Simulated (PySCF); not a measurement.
**C$_{2}$H$_{6}$O$_{2}$SSi: density, localisation and related maps**

Input file:

```
{"job": {"kind": "nmr", "xc": "PBE0", "basis": "pcSseg-1"}, "charge": 0, "multiplicity": 1}
C      2.541455     0.596383     0.004970
S      1.010852     1.129210     0.835586
Si    -0.331370    -0.225479    -0.087214
O     -1.749752     0.225402     0.646280
C     -2.868641    -0.385171     0.348987
O     -2.973499    -1.276162    -0.437372
H      2.735223    -0.446096     0.231121
H      2.444524     0.738942    -1.065458
H      3.342908     1.215880     0.391667
H     -0.422178     0.001218    -1.522727
H     -0.015794    -1.606701     0.249195
H     -3.712530     0.031888     0.923069
```

Run with:

```sh
OMP_NUM_THREADS=1 python probes_run.py task.json out
```

Geometry: GFN2-xTB.

Theory: PBE0/pcSseg-1, SCF density, gas phase, non-relativistic (PySCF 2.14.0).

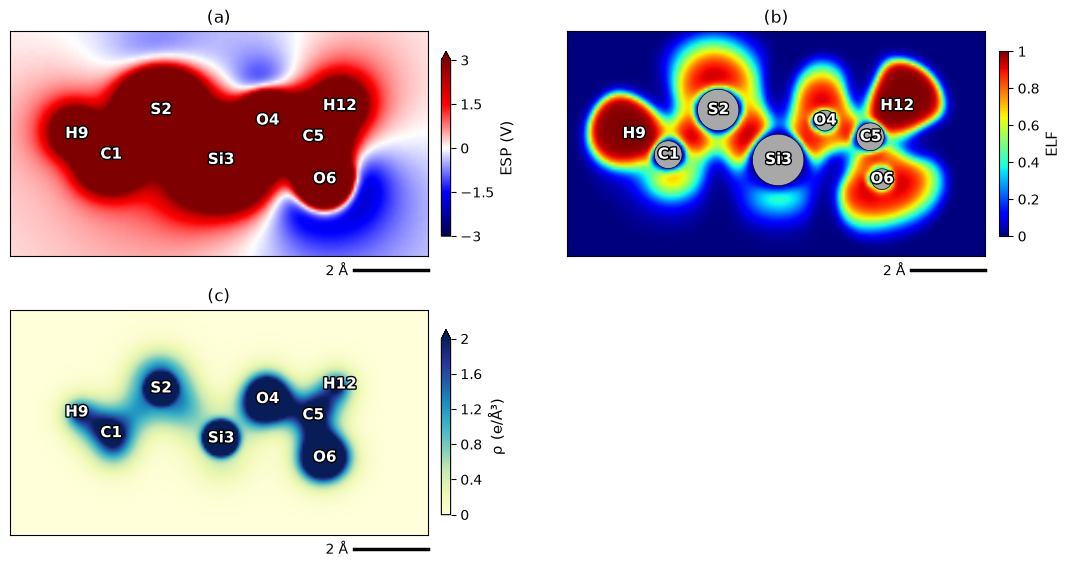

Figure 1. (a) electrostatic potential; (b) electron localisation function; (c) electron density on the plane of atoms S2, C1 and H9. Grey discs cover the atomic cores in the ELF map.

> What do the fields say about this system?

- The plane passes through C, S, Si, O and H nuclei.
- C–O (1.19 Å): ρ is about 3.4 e/Å³ halfway; the ELF peaks at about 0.85 between the atoms (a short, multiple covalent bond).
- Si–O (1.66 Å): ρ at the midpoint is about 1.1 e/Å³; the ELF peaks at about 0.90 between the atoms (a shared but strongly polarised pair).
- C–S (1.82 Å): the density is about 1.2 e/Å³ at the midpoint; the ELF peaks at about 0.90 between the atoms; a covalent bond.
- Si–S (2.12 Å): the density is about 0.9 e/Å³ at the midpoint; the ELF peaks at about 0.95 between the atoms; a shared electron pair.
- C–H (1.08 Å): ρ is about 2 e/Å³ halfway; the ELF climbs to about 1 towards the hydrogen, as it does in any bond to H; an ordinary covalent bond to hydrogen.
- The ELF also peaks beside O6, O4 and S2, away from the bonds: lone-pair regions.
- In this plane, outside the dense part of the molecule, the potential is most negative (−1.9 V) near O6.

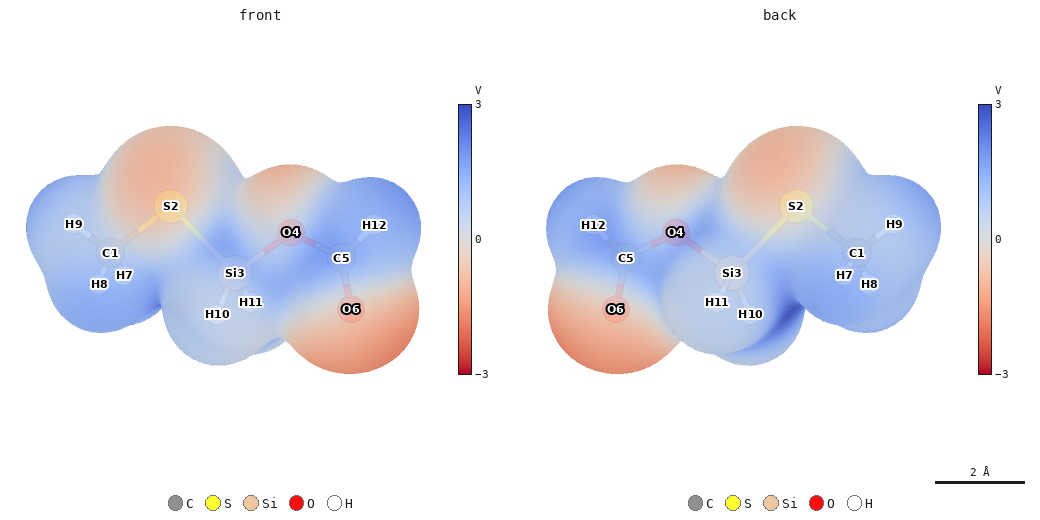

Figure 2. The electrostatic potential painted on the density surface at 0.004 e/bohr³, seen from the front and from behind; the colour scale runs from red (negative) to blue (positive).

> Describe the electrostatic potential map.

The most negative region (about −1.7 V) lies over O6, the most positive (about +2.6 V) over Si3. O6 is a likely acceptor of a hydrogen bond.

Run time: the PBE0/pcSseg-1 NMR shielding run behind this (12 atoms in its input) needed 21 s of wall time on one thread of Arm Neoverse V1, with a peak memory of 0.69 GiB. The host was shared, so the time is rough.
